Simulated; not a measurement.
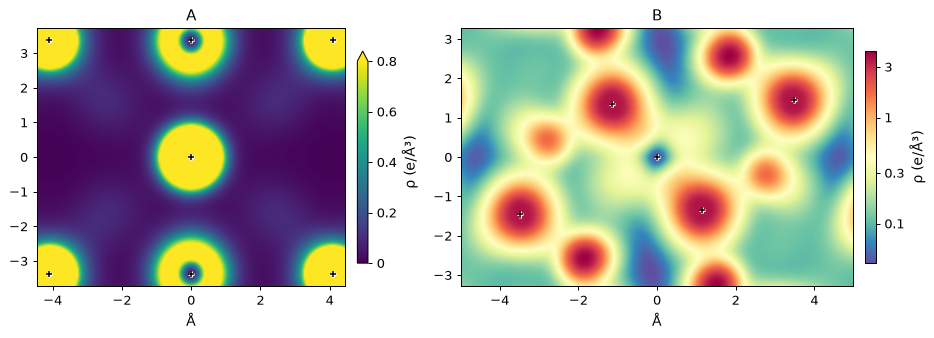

The valence charge density (pseudo) of 2 systems, each on a plane through atoms (crosses mark nuclei in the plane).

These are results of DFT, r2SCAN+rVV10, plane waves, PAW, not measurements.

System 1: SrAsBr5, the (11̄0) plane of the conventional cell. Space group P4/mmm; a cell that goes back to a database of computed crystals (as listed there, or changed since), not necessarily the ambient phase; started from the MgPPd5-123 prototype, which need not be the ambient phase.

System 2: Ti2SiN4, the (011) plane of the conventional cell. Space group C2/m; a cell that goes back to a database of computed crystals (as listed there, or changed since), not necessarily the ambient phase; started from the K2PdF4-12 prototype, which need not be the ambient phase; computed without spin polarisation.

Question: Which map belongs to which system?

Answer: Panel A is system 1, SrAsBr5: the plane holds Sr, As and Br. Sr–Br (3.38 Å): ρ is about 0.09 e/Å³ halfway. Panel B is system 2, Ti2SiN4: the plane holds Si and N. Si–N (1.77 Å): the density is about 1 e/Å³ at the midpoint.

Wall time of the runs with 7 atoms in the input: r2SCAN+rVV10 single point, 30 s on 4 threads of AMD EPYC (Zen 3); r2SCAN+rVV10 relaxation, 1.7 min on 4 threads of Intel Xeon at 2.5 GHz (Skylake/Cascade Lake). This isn't a like-for-like benchmark. The hosts were shared, and the program was a development build.
